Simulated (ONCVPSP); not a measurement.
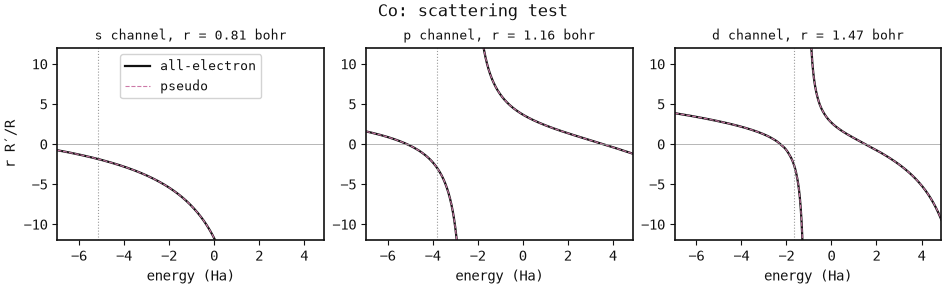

*Logarithmic derivatives r R′/R at the test radius against energy, all-electron atom (solid) and pseudo-atom (dashed). Here R(r) is the radial function. The dotted line marks the reference energy of the channel. Not drawn: f: not judged.*

- Zeros of the logarithmic derivative: s: all-electron nowhere, pseudo nowhere; p: all-electron -5.1 and 3.6 Ha, pseudo -5.1 and 3.6 Ha; d: all-electron -2.3 and 1.5 Ha, pseudo -2.3 and 1.5 Ha.
- Ghost states: the plot shows none: pseudo and all-electron curves have the same branches in all channels drawn. The separate test gives: GHOST(-) flagged for s at -715.4 eV; no localised positive-energy state flagged (flags above 300 eV left out). The bound ghosts lie below the range of the plot.

**Pseudopotential generation, with input and output: Co**

Cobalt (Co, Z = 27), core [Ne], reference valence 3s2 3p6 3d6 (an ion of charge +3), valence charge 17. Computed at this level: ONCV potential, LDA (Perdew-Wang 92), scalar-relativistic, made with ONCVPSP 4.0.1.

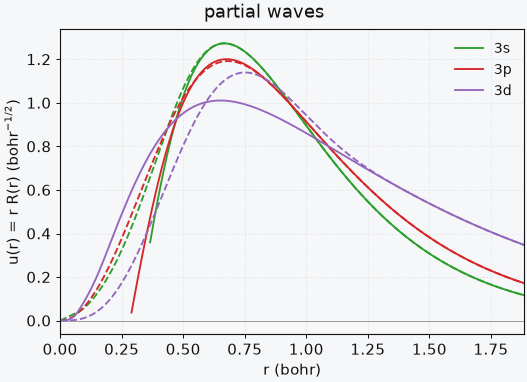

*All-electron valence functions (solid) with their pseudo partners (dashed). The innermost oscillations of some all-electron curves aren't drawn. Reference configuration 3s2 3p6 3d6.*

- Matching radii: 3s at 0.80 bohr; 3p at 1.15 bohr; 3d at 1.45 bohr. The curves merge smoothly, so the plot gives these only roughly.
- Nodes of the pseudo-waves: 3s has no node; 3p has no node; 3d has no node.
- Cutoffs needed: 112 Ha (loose) and 227 Ha (tight), as the cutoffs at which the residual kinetic energy of the hardest occupied pseudo-wave falls to 1 and 0.1 mHa per electron. The potential isn't sound: its ghost test gives GHOST(-) flagged for s at -715.4 eV; no localised positive-energy state flagged (flags above 300 eV left out).

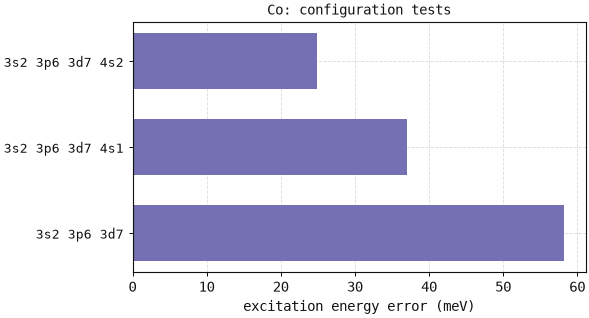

*Errors, all-electron minus pseudo, of the energies of valence configurations relative to the unpolarised reference 3s2 3p6 3d6. Not all tests gave a result: 1 of 4 tests not solved.*

- Worst configuration: 3s2 3p6 3d7 (charge +2): the error is +58 meV on an all-electron energy of -36.19 eV relative to the reference, or 0.16 %.
- Errors in meV: 3s2 3p6 3d7 4s2: +25; 3s2 3p6 3d7 4s1: +37; 3s2 3p6 3d7: +58.
- Configurations within 10 meV and within 50 meV: 0 and 2 of 3.

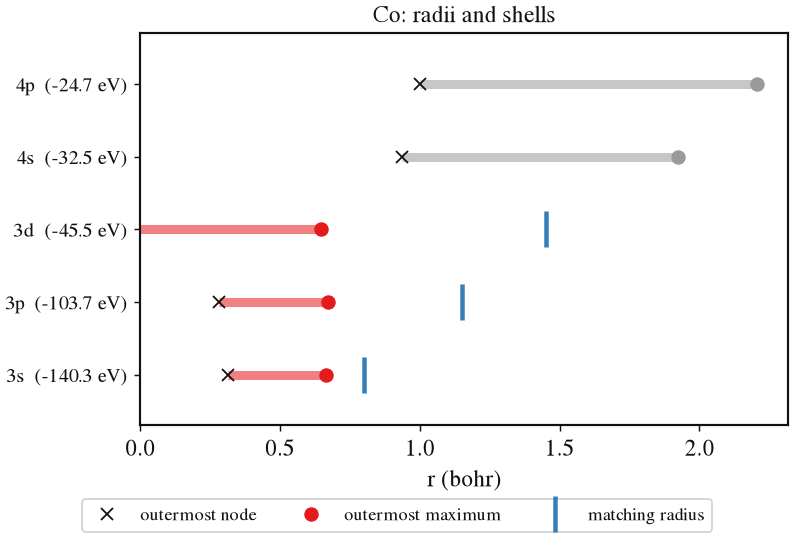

*Outer shells of the all-electron reference atom: each bar runs from the outermost node (or the nucleus) to the outermost maximum of u(r); the tick is the radius chosen for the pseudo-wave. Shells without a tick have no pseudo-wave of their own. Levels, nodes and maxima are from ld1.x, scalar-relativistic.*

- Radii against the shells: 3s: 0.80 bohr, outside the maximum; 3p: 1.15 bohr, outside the maximum; 3d: 1.45 bohr, outside the maximum.

Input and output of the run follow.

The input:
```
# ATOM AND REFERENCE CONFIGURATION
# atsym  z   nc   nv     iexc    psfile
  Co 27.00    3    3  -001012      upf
#
#   n    l    f
    1    0    2.00
    2    0    2.00
    2    1    6.00
    3    0    2.00
    3    1    6.00
    3    2    6.00
#
# PSEUDOPOTENTIAL AND OPTIMIZATION
# lmax
    2
#
#   l,   rc,      ep,       ncon, nbas, qcut
    0    0.80    0.00    5    8   10.50
    1    1.15    0.00    5   10   15.30
    2    1.45    0.00    4    9   10.80
#
# LOCAL POTENTIAL
# lloc, lpopt,  rc(5),   dvloc0
    4    3    0.60    4.00
#
# VANDERBILT-KLEINMAN-BYLANDER PROJECTORs
# l, nproj, debl
    0    3    1.70
    1    2    4.00
    2    3    1.70
#
# MODEL CORE CHARGE
# icmod, fcfact, rcfact
    3    5.00    1.45
#
# LOG DERIVATIVE ANALYSIS
# epsh1, epsh2, depsh
   -7.00    5.00    0.04
#
# OUTPUT GRID
# rlmax, drl
    6.00    0.01
#
# TEST CONFIGURATIONS
# ncnf
    4
# nvcnf
#   n    l    f
    4
    3    0    2.00
    3    1    6.00
    3    2    7.00
    4    0    2.00
#
    4
    3    0    2.00
    3    1    6.00
    3    2    7.00
    4    0    1.00
#
    3
    3    0    2.00
    3    1    6.00
    3    2    7.00
#
    5
    3    0    2.00
    3    1    6.00
    3    2    6.00
    4    0    2.00
    4    1    1.00
#
```

Command:
```bash
oncvpsp.x < Co.dat > Co.out
```

The program's output (extracts):
```
ONCVPSP  (Optimized Norm-Conservinng Vanderbilt PSeudopotential)
scalar-relativistic version 4.0.1

#   n    l    f        energy (Ha)
    1    0    2.00    -2.7988273E+02
    2    0    2.00    -3.4414017E+01
    2    1    6.00    -2.9722766E+01
    3    0    2.00    -5.1547525E+00
    3    1    6.00    -3.8108540E+00
    3    2    6.00    -1.6714074E+00

Reference configufation results
  iterations    23
  all-electron total energy (Ha)   -1.38847857D+03

Begin loop to  construct optimized pseudo wave functions
and semi-local pseudopoentials for all angular momenta

WARNING wellstate: negative energy specified for n= 4 l=  0
WARNING scattering state with energy  0.25000000
WARNING will be used for the first projector

   Wellstate for l =  0  n =  6
     eigenvalue =   0.2500
     asymptotic potential =   0.7500
     half-point radius =  4.7265

   Wellstate for l =  0  n =  6
     eigenvalue =   1.9500
     asymptotic potential =   2.4500
     half-point radius =  2.4595

Calculating optimized projector #   1

 for l=   0

    Fraction of norm inside rc  0.591204
    Optimizing pswf for qcut=  10.48 a_B^-1,  ecut=  54.90 Ha
    Residual kinetic energy error=  5.11D-03 Ha

    Energy error per electron        Cutoff
         Ha          eV             Ha
         0.01000     0.27211       49.98
         0.00100     0.02721      112.29
         0.00010     0.00272      226.89
         0.00001     0.00027      266.40

Calculating optimized projector #   2

 for l=   0

    Fraction of norm inside rc  0.012174
    Optimizing pswf for qcut=  10.48 a_B^-1,  ecut=  54.90 Ha
    Residual kinetic energy error=  3.10D-04 Ha

    Energy error per electron        Cutoff
         Ha          eV             Ha
         0.01000     0.27211       29.94
         0.00100     0.02721       47.26
         0.00010     0.00272       91.62
         0.00001     0.00027      303.05

Calculating optimized projector #   3

 for l=   0

    Fraction of norm inside rc  0.012488
    Optimizing pswf for qcut=  10.48 a_B^-1,  ecut=  54.90 Ha
    Residual kinetic energy error=  4.34D-04 Ha

    Energy error per electron        Cutoff
         Ha          eV             Ha
         0.01000     0.27211       33.42
         0.00100     0.02721       49.70
         0.00010     0.00272       91.81
         0.00001     0.00027      240.41

   Wellstate for l =  1  n =  6
     eigenvalue =   0.1891
     asymptotic potential =   0.6891
     half-point radius =  5.9375

Calculating optimized projector #   1

 for l=   1

    Fraction of norm inside rc  0.859154
    Optimizing pswf for qcut=  15.29 a_B^-1,  ecut= 116.92 Ha
    Residual kinetic energy error=  2.28D-08 Ha

    Energy error per electron        Cutoff
         Ha          eV             Ha
         0.01000     0.27211       27.86
         0.00100     0.02721       58.07
         0.00010     0.00272       78.22
         0.00001     0.00027       91.85

Calculating optimized projector #   2

 for l=   1

    Fraction of norm inside rc  0.015965
    Optimizing pswf for qcut=  15.29 a_B^-1,  ecut= 116.92 Ha
    Residual kinetic energy error=  1.53D-09 Ha

    Energy error per electron        Cutoff
         Ha          eV             Ha
         0.01000     0.27211       18.83
         0.00100     0.02721       27.47
         0.00010     0.00272       50.15
         0.00001     0.00027       75.66

   Wellstate for l =  2  n =  5
     eigenvalue =   0.0286
     asymptotic potential =   0.5286
     half-point radius =  4.9670

   Wellstate for l =  2  n =  6
     eigenvalue =   1.7286
     asymptotic potential =   2.2286
     half-point radius =  3.5858

Calculating optimized projector #   1

 for l=   2

    Fraction of norm inside rc  0.863187
    Optimizing pswf for qcut=  10.81 a_B^-1,  ecut=  58.45 Ha
    Residual kinetic energy error=  5.41D-06 Ha

    Energy error per electron        Cutoff
         Ha          eV             Ha
         0.01000     0.27211       40.09
         0.00100     0.02721       47.03
         0.00010     0.00272       52.17
         0.00001     0.00027       58.01

Calculating optimized projector #   2

 for l=   2

    Fraction of norm inside rc  0.038429
    Optimizing pswf for qcut=  10.81 a_B^-1,  ecut=  58.45 Ha
    Residual kinetic energy error=  4.40D-06 Ha

    Energy error per electron        Cutoff
         Ha          eV             Ha
         0.01000     0.27211       34.17
         0.00100     0.02721       43.62
         0.00010     0.00272       50.68
         0.00001     0.00027       56.90

Calculating optimized projector #   3

 for l=   2

    Fraction of norm inside rc  0.050236
    Optimizing pswf for qcut=  10.81 a_B^-1,  ecut=  58.45 Ha
    Residual kinetic energy error=  2.24D-05 Ha

    Energy error per electron        Cutoff
         Ha          eV             Ha
         0.01000     0.27211       38.06
         0.00100     0.02721       47.63
         0.00010     0.00272       54.57
         0.00001     0.00027       62.97

Construct Vanderbilt / Kleinmman-Bylander projectors

B matrix Hermiticity error, ll=   0
   1   2    4.5422E-04
   1   3    6.5078E-04
   2   3   -2.9737E-05

  Orthonormal projector coefficients -2.5465E+02  2.8414E+01  3.5425E+00

B matrix Hermiticity error, ll=   1
   1   2    2.8186E-04

  Orthonormal projector coefficients  1.0842E+01  1.8061E+00

B matrix Hermiticity error, ll=   2
   1   2   -1.1642E-04
   1   3    2.0153E-04
   2   3    3.7191E-05

  Orthonormal projector coefficients  8.9973E+00 -4.4145E+00 -3.8592E+00

Model core correction analysis
  based on d2Exc/dn_idn_j

d2excae - all-electron derivatives

   -4.201966D-02   -3.958296D-02   -3.229841D-02
   -3.958309D-02   -3.822812D-02   -3.174668D-02
   -3.229870D-02   -3.174683D-02   -3.056550D-02

d2excps - pseudofunction derivatives with no core correction

   -4.567162D-02   -4.344692D-02   -3.605879D-02
   -4.344703D-02   -4.186399D-02   -3.496337D-02
   -3.605907D-02   -3.496351D-02   -3.313205D-02

rms 2nd derivative error    3.527332E-03

rmatch, rhocmatch    0.4039   43.0181

Teter function model core charge with specified parameters

d2excps - pseudofunction derivatives with core correction

   -4.142749D-02   -3.908510D-02   -3.387325D-02
   -3.908522D-02   -3.728920D-02   -3.278720D-02
   -3.387340D-02   -3.278722D-02   -3.194389D-02

rms 2nd derivative error    1.093049E-03

Pseudoatom total energy -140.809893

Diagnostic tests using Vanderbilt-Kleinman-Bylander pseudopotentials
  1 or more projectors used as specified by nproj input data

   l    rcore       rmatch      e in        delta e   norm test  slope test

   0   0.8035295   0.8279264  -5.1547525  -0.0001036   1.0002113   1.0002835
   0   0.8035295   0.8279264   0.2500000   0.0000226   1.0006436   1.0006436
   0   0.8035295   0.8279264   1.9500000   0.0000430   1.0007449   1.0007449

   1   1.1504842   1.1854154  -3.8108540  -0.0000038   1.0001675   1.0001914
   1   1.1504842   1.1854154   0.1891460   0.0000898   1.0003929   1.0003929

   2   1.4527869   1.4968967  -1.6714074  -0.0000036   1.0001396   1.0001580
   2   1.4527869   1.4968967   0.0285926   0.0000218   1.0002434   1.0002434
   2   1.4527869   1.4968967   1.7285927   0.0000875   1.0002296   1.0002296

 Testing for bound ghosts
   n   l    E NL Schr. Eq   E Basis Diag.   E Cutoff

       0                      -26.292035    538.96  WARNING - GHOST(-)
   1   0       -5.154856       -5.152574    538.96

   2   1       -3.810858       -3.810806    378.33

   3   2       -1.671411       -1.671213    262.90

 Testing for highly-localized positive-energy ghosts
       l    <radius>/rc     E Basis Diag.   E Cutoff

       0        0.488144       59.711688    538.96  WARNING - GHOST(+)

Test configuration 0

   n   l     f        eae           eps        diff
   1   0  2.0000 -279.88273275
   2   0  2.0000  -34.41401654
   2   1  6.0000  -29.72276643
   3   0  2.0000   -5.15475253   -5.15485612   -1.04D-04
   3   1  6.0000   -3.81085402   -3.81085782   -3.80D-06
   3   2  6.0000   -1.67140736   -1.67141095   -3.59D-06

    Total energies and differences
      AE_ref= -1.38847857D+03  AE_tst= -1.38847857D+03  dif=  0.00D+00
      PS_ref= -1.40809893D+02  PS_tst= -1.40809893D+02  dif= -5.68D-14
      PSP excitation error=  5.68D-14

Test configuration 1

   n   l     f        eae           eps        diff
   1   0  2.0000 -278.43961764
   2   0  2.0000  -32.96719592
   2   1  6.0000  -28.27650171
   3   0  2.0000   -3.74375572   -3.74287098    8.85D-04
   3   1  6.0000   -2.40765133   -2.40651743    1.13D-03
   3   2  7.0000   -0.31094340   -0.31261697   -1.67D-03
   4   0  2.0000   -0.20850416   -0.20816929    3.35D-04

    Total energies and differences
      AE_ref= -1.38847857D+03  AE_tst= -1.39077762D+03  dif= -2.30D+00
      PS_ref= -1.40809893D+02  PS_tst= -1.43109862D+02  dif= -2.30D+00
      PSP excitation error=  9.17D-04

Test configuration 2

   n   l     f        eae           eps        diff
   1   0  2.0000 -278.76873356
   2   0  2.0000  -33.28926021
   2   1  6.0000  -28.59917884
   3   0  2.0000   -4.07085381   -4.07000916    8.45D-04
   3   1  6.0000   -2.73511712   -2.73396269    1.15D-03
   3   2  7.0000   -0.63530746   -0.63746037   -2.15D-03
   4   0  1.0000   -0.48042691   -0.47980407    6.23D-04

    Total energies and differences
      AE_ref= -1.38847857D+03  AE_tst= -1.39043626D+03  dif= -1.96D+00
      PS_ref= -1.40809893D+02  PS_tst= -1.42768943D+02  dif= -1.96D+00
      PSP excitation error=  1.36D-03

Test configuration 3

   n   l     f        eae           eps        diff
   1   0  2.0000 -279.15070235
   2   0  2.0000  -33.66025973
   2   1  6.0000  -28.97112778
   3   0  2.0000   -4.44798890   -4.44738955    5.99D-04
   3   1  6.0000   -3.11245936   -3.11146165    9.98D-04
   3   2  7.0000   -1.00676468   -1.00974605   -2.98D-03

    Total energies and differences
      AE_ref= -1.38847857D+03  AE_tst= -1.38980865D+03  dif= -1.33D+00
      PS_ref= -1.40809893D+02  PS_tst= -1.42142113D+02  dif= -1.33D+00
      PSP excitation error=  2.14D-03

Test configuration 4

psatom: WARNING lschvkbb convergence error n,l,iter=   3   1  52
ea(ii),et,emin,emax -1.236412E-01 -1.112771E-01 -1.112771E-01 -1.112771E-01
run_config: WARNING for fully non-local PS atom, stg. 2
 WARNING no output for configuration 5
```

Key numbers:

- outcome: generated, with a ghost state
- cutoffs needed: 112 Ha and 227 Ha (the cutoffs at which the residual kinetic energy of the hardest occupied pseudo-wave falls to 1 and 0.1 mHa per electron)
- ghost test: GHOST(-) flagged for s at -715.4 eV; no localised positive-energy state flagged (flags above 300 eV left out)
- configuration tests: 1 of 4 tests not solved
- rms error of d²Exc/dni dnj: 3.53 mHa without and 1.09 mHa with the model core
- largest excitation error among the tests solved: +58 meV (all-electron minus pseudo) for 3s2 3p6 3d7
- range over which the phases arctan(r R′/R) at the test radius agree within 0.05 rad (a looser test near the poles than one of phase shifts): s: over the whole range computed; p: over the whole range computed; d: over the whole range computed; f: not judged, local potential alone
- hardware: 1 CPU thread, shared host
- wall time: 6.1 s

Notes:

The potential has a bound ghost state, so it can't be used as it stands. Warnings of the program, in the generation or the tests: wellstate: negative energy specified for n= 4 l= 0; psatom: WARNING lschvkbb convergence error n,l,iter= 3 1 52.
